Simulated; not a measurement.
# Work function of K(100): what the settings cost and change, part 2 of 2

How far do functional and pseudopotentials move the work function of K(100), and at what cost?

Plane-wave DFT, PBE, built-in PAW (the session's first sound run).

So far, work function, upper face (eV): step 2 (run, setting PBE, built-in PAW (420 eV)) 2.25; step 5 (RPBE) 2.19; step 6 (r2SCAN) 2.23; step 7 (PBE JTH) 2.25; step 8 (PBE norm-conserving) 2.25.

### 9. Run

This step: plane-wave DFT, LDA, norm-conserving.

input.yaml

```yaml
crystal:
  lattice:
    - [5.23, 0.0, 0.0]
    - [0.0, 5.23, 0.0]
    - [0.0, 0.0, 33.69]
  atoms:
    - { symbol: K, position: [0.0, 0.0, 0.267141585] }
    - { symbol: K, position: [0.5, 0.5, 0.3447610567] }
    - { symbol: K, position: [0.0, 0.0, 0.4223805283] }
    - { symbol: K, position: [0.5, 0.5, 0.5] }
    - { symbol: K, position: [0.0, 0.0, 0.5776194717] }
    - { symbol: K, position: [0.5, 0.5, 0.6552389433] }
    - { symbol: K, position: [0.0, 0.0, 0.732858415] }
kpoints:
  mp_grid: { grid: [8, 8, 1] }
hamiltonian:
  xc: lda
  pseudopotentials: { kind: nc }
scf:
  occupations: { method: fermi_dirac, width: 0.1 }
  convergence: { dr2_threshold: 1.0e-09 }
efield:
  axis: 3
  dipole_correction: true
  ramp_position: 0.97
  ramp_width: 0.06
output:
  write_potential: true
  write_density: true
  volumetric_format: npy
```

Run with:

```console
> dft run input.yaml --threads 2 --pin off --max-ram 3072MiB --backend cpu --events-out ev --progress --plain --runs-dir out
```

Numbers of over 12 decimals in the logs are rounded to 6 here.

What it wrote:

```text
[...]
Crystal: 7 atoms, lattice volume = 921.519 Å³
Basis set: ecut = 979.609905 eV, 64107 PW (Γ)
Bands: 39, of which v1, the nominal top of the filled ones, is band 32 counted from 1 (31 counted from 0)
Symmetry: 8 space group operations
k-points: 15 of 64
[...]
k-point 1: bands = [... 28 lower, -2.1250, -1.8445, -1.3981, -0.8086, -0.1508, 0.4943, 1.0810, 1.4196, ... 3 higher]
  k-point 2: bands = [... 28 lower, -1.8324, -1.5587, -1.1235, -0.5490, 0.0920, 0.7213, 0.7761, 0.9975, ... 3 higher]
  k-point 14: bands = [... 28 lower, 0.3756, 0.4072, 0.6396, 0.6785, 0.6785, 0.7337, 0.8271, 0.8271, ... 3 higher]
[key lines of the parts left out:]
SCF converged after 11 iterations
Free energy (F): -5698.773630 eV
Fermi energy:    -0.098620 eV
Dipole field:    D = 0.000000 V/Å  (p = 0.000001 e·Å, saw-weighted, corrected)
Work function:   Φ+ = 2.3741 eV   Φ− = 2.3741 eV
```

Wall time 3.9 min (2 threads of Arm Neoverse N1, shared host); peak memory 2.4 GiB.

The work function is 2.374 eV, +0.120 eV from the run “PBE, built-in PAW (420 eV)”, at 3.9 times its CPU time.

### 10. Run, setting PBE, all layers relaxed

This step: plane-wave DFT, PBE, built-in PAW.

input.yaml: that of step 9 with these lines changed.

```diff
@@ -16,4 +16,3 @@
 hamiltonian:
-  xc: lda
-  pseudopotentials: { kind: nc }
+  xc: pbe
 scf:
@@ -26,2 +25,5 @@
   ramp_width: 0.06
+relax:
+  f_tol: 0.01
+  max_steps: 40
 output:
```

What it wrote:

```text
[...]
Crystal: 7 atoms, lattice volume = 921.519 Å³
Basis set: ecut = 420 eV, 18073 PW (Γ), exchange–correlation on 72×72×480 points (8 copies of the dense FFT grid, shifted against one another)
Bands: 39, of which v1, the nominal top of the filled ones, is band 32 counted from 1 (31 counted from 0)
Symmetry: 8 space group operations
k-points: 15 of 64
[...]
F+E_penalty+E_count = -10764.18907917 eV   max|allowed force component| = 2.053e-3 eV/Å
  atoms:
    - { symbol: K, position: [0, 0.0, 0.258223] }
    - { symbol: K, position: [0.5, 0.5, 0.339291] }
    - { symbol: K, position: [0, 0.0, 0.418967] }
    - { symbol: K, position: [0.5, 0.5, 0.500000] }
    - { symbol: K, position: [0, 0.0, 0.581033] }
    - { symbol: K, position: [0.5, 0.5, 0.660709] }
    - { symbol: K, position: [0, 0.0, 0.741777] }
[key lines of the parts left out:]
SCF converged after 9 iterations
Free energy (F): -10764.189079 eV
Fermi energy:    0.036437 eV
Dipole field:    D = 0.000000 V/Å  (p = 0.000001 e·Å, saw-weighted, corrected)
Work function:   Φ+ = 2.2543 eV   Φ− = 2.2543 eV
```

Run time: 2.9 min. Hardware: 2 threads; peak memory 1.1 GiB.

The relaxation took 4 steps and lowered the energy by 0.0075 eV; the largest force on the free atoms ends at 0.0021 eV/Å.

The work function is 2.254 eV, +0.001 eV from the run “PBE, built-in PAW (420 eV)”, at 2.9 times its CPU time.

### 11. Side by side

Times are for 2 threads of Arm Neoverse N1, shared host. Results by setting:

```csv
no.,setting,"work function, upper face (eV)",time,memory (GiB)
1,"PBE, built-in PAW (420 eV)",2.254,59 s,1.1
2,"LDA, built-in PAW (420 eV)",2.374,57 s,1.1
3,"PBEsol, built-in PAW (420 eV)",2.261,59 s,1.1
4,"RPBE, built-in PAW (420 eV)",2.187,63 s,1.1
5,"r2SCAN, built-in PAW (500 eV)",2.232,2.5 min,2.5
6,"PBE, JTH PAW (690 eV)",2.254,2.5 min,2
7,"PBE, norm-conserving (850 eV)",2.253,3.2 min,2.5
8,"LDA, norm-conserving (980 eV)",2.374,3.9 min,2.4
9,"PBE, all layers relaxed",2.254,2.9 min,1.1
```

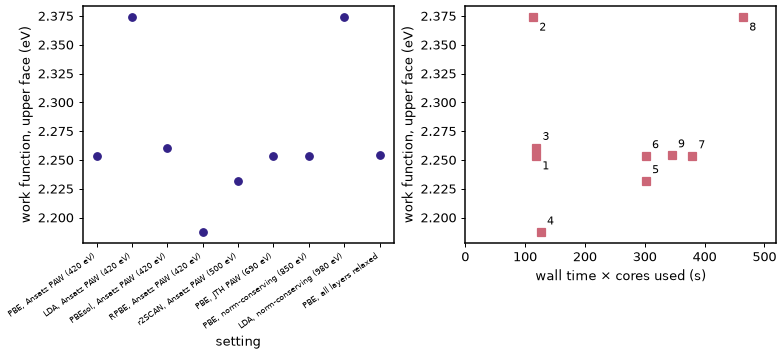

The series as plots; the last panel sets the first result against cost, with the runs numbered as in the table.

### 12. The same run with other settings

An input spoilt on purpose, to show how the run answers: it repeats the earlier run “PBE, built-in PAW (420 eV)” with scf.max_iter to 5; its output block differs too.

input.yaml: that of step 10 with these lines changed.

```diff
@@ -20,2 +20,3 @@
   convergence: { dr2_threshold: 1.0e-09 }
+  max_iter: 5
 efield:
@@ -25,5 +26,2 @@
   ramp_width: 0.06
-relax:
-  f_tol: 0.01
-  max_steps: 40
 output:
```

What it wrote:

```text
Engine: dft, aarch64-unknown-linux-gnu
Pseudopotentials: kind: paw
Pseudopotential: K, paw, valence charge 9, recommended cutoff 420 eV (normal), K.paw
Functional definition: PBE
  parameter kappa = 0.804
  parameter beta = 0.066725
  exchange = pbe_x(kappa = kappa, mu = beta*pi^2/3)
  correlation = pbe_c(beta = beta)
Crystal: 7 atoms, lattice volume = 921.519 Å³
Basis set: ecut = 420 eV, 18073 PW (Γ)
Bands: 39, of which v1, the nominal top of the filled ones, is band 32 counted from 1 (31 counted from 0)
Symmetry: 8 space group operations
k-points: 15 of 64
Non-local potential: K, projectors of the file, l = 0: 3, l = 1: 2, l = 2: 2
PAW form: soft (Blöchl's): semilocal exchange-correlation on the pseudo side does not see the compensation charge
PAW one-centre angular grid: K, 110 points (default); XC on 64 Gauss nodes
Initial density: superposition of atomic densities (neutral atoms: chi_scale 0, normalization atom), corrected by the library's trained network
Initial wavefunctions: pseudopotential atomic-orbital guess
Functional: x = pbe(κ = 0.804, μ = 0.219515), c = pbe(β = 0.066725)
SCF iter   1: F=—  HF=-10764.177750 eV  |F-HF|=—  |Δ(HF+E_count)|=         —  Δρ=3.66e-4  dr2=1.78e-2  ethr=1.77e-3  p=0.000 e·Å  D=2.48e-14 V/Å  ΔV_dip=-0.00 eV  dr2_dipole=7.68e-9  V_vac-E_F(+/−)=2.25/2.25 eV  ⟨swp⟩=12.8  Hψ=3042  notcnv=0
efield: sawtooth ramp at fractional position 0.9700 (set: `efield.ramp_position`, or a place that a band, a saddle search or an elastic batch's reference lends), width 0.0600; the density the first Hamiltonian is built on has a dipole p = 0.000 e·Å; the dipole correction subtracts the counter field D = 2.48e-14 V/Å, which shifts the + side's vacuum level by -0.00 eV against the − side's; the planar-averaged density in the ramp window peaks in size at 5.1e-6 e/Å³
preconditioner: auto → LDOS  [metal: Δε(μ)=0.033 eV  Ē_g=1.797 eV  σ=0.100 eV  W_gap=0.08  n_scr=90 (ndim 8)  ℏωp=3.2 eV  f_vac=0.412  D(μ)=5.80/eV (n_scr^D=10)  β→1.0]
SCF iter   2: F=—  HF=-10764.181639 eV  |F-HF|=—  |Δ(HF+E_count)|=   3.89e-3  Δρ=2.12e-4  dr2=1.14e-3  ethr=2.82e-5  p=-0.000 e·Å  D=-4.35e-6 V/Å  ΔV_dip=0.00 eV  dr2_dipole=1.28e-9  V_vac-E_F(+/−)=2.27/2.26 eV  ⟨swp⟩=3.1  Hψ=1134  notcnv=0
SCF iter   3: F=—  HF=-10764.181750 eV  |F-HF|=—  |Δ(HF+E_count)|=   1.11e-4  Δρ=2.17e-4  dr2=5.02e-4  ethr=1.82e-6  p=-0.000 e·Å  D=-5.29e-7 V/Å  ΔV_dip=0.00 eV  dr2_dipole=2.54e-10  V_vac-E_F(+/−)=2.26/2.26 eV  ⟨swp⟩=10.3  Hψ=3502  notcnv=0
SCF iter   4: F=—  HF=-10764.181600 eV  |F-HF|=—  |Δ(HF+E_count)|=   1.50e-4  Δρ=2.27e-5  dr2=1.37e-5  ethr=7.97e-7  p=-0.000 e·Å  D=-4.70e-7 V/Å  ΔV_dip=0.00 eV  dr2_dipole=3.30e-11  V_vac-E_F(+/−)=2.26/2.26 eV  ⟨swp⟩=4.1  Hψ=2122  notcnv=0
SCF iter   5: F=—  HF=-10764.181605 eV  |F-HF|=—  |Δ(HF+E_count)|=   4.60e-6  Δρ=9.02e-6  dr2=1.38e-6  ethr=2.17e-8  p=-0.000 e·Å  D=-1.19e-7 V/Å  ΔV_dip=0.00 eV  dr2_dipole=3.37e-13  V_vac-E_F(+/−)=2.26/2.26 eV  ⟨swp⟩=1.8  Hψ=1707  notcnv=0
Error: did not converge after 5 iterations: dr2 = 1.38e-6 (threshold 1.00e-9), under the density mixer `msr1`, which `scf.mixing.algorithm: auto` chose by the deck's other keys (type `scf.mixing.algorithm: msr1` to keep it); raise `scf.max_iter`, which need not help a stalled SCF, or adjust the mixing (`scf.mixing`) or, under a smearing, its width (`scf.occupations.width`, in either direction: another width is another result); this SCF holds its density and magnetisation to the symmetry operations that it keeps, and cannot end on a state that breaks one of them: if the state sought breaks one, re-run with `crystal.symmetry.detect: [rest of the remark cut]
```

Elapsed: 38 s, on 2 threads; peak memory 0.93 GiB.

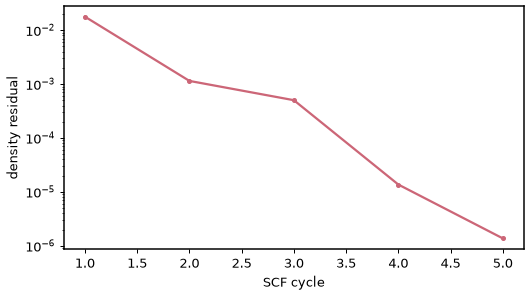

Residual by cycle in this run.

The run stopped without converging, so none of its numbers is a property of the system.

After 5 cycles the residual stands at 1.4e-6. The cap of 5 cycles in the input ended the loop.

The program's message: “Error: did not converge after 5 iterations: dr2 = 1.38e-6 (threshold 1.00e-9), under the density mixer `msr1`, which `scf.mixing.algorithm: auto` chose by the deck's other keys (type `scf.mixing.algor …”

The fault put into the input: too few SCF iterations.

### 13. Summary of results

```json
{"work function, PBE, built-in PAW (420 eV)": "2.254 eV", "work function, LDA, built-in PAW (420 eV)": "2.374 eV", "work function, RPBE, built-in PAW (420 eV)": "2.187 eV", "work function, r2SCAN, built-in PAW (500 eV)": "2.232 eV", "work function, LDA, norm-conserving (980 eV)": "2.374 eV", "work function, PBE, all layers relaxed": "2.254 eV"}
```

What this shows: PBE on the default files gives 2.25 eV, and the settings tried spread the value from 2.19 to 2.37 eV. At one geometry LDA lies 0.12 eV above PBE. The choice of pseudopotentials moves the PBE value by 0.000 eV. Relaxing the layers changes it by +0.001 eV. The ladder's slabs use the tabulated experimental lattice constant (two decimals; a low-temperature value for the alkali metals).

[Logs are printed without paths, hosts, clocks, repeated set-up lines and the standing remarks that a program may print on its own settings, such as how far it seeks lower states.]

[Hosts, paths, dates, database ids (printed as entryN), source tags and the programs' standing remarks are cut or masked in the printed files.]

[Maps of the electrostatic potential energy from the program leave out the sawtooth potential of an applied field or a dipole correction, so their vacuum need not be flat; planar profiles and work functions include it.]
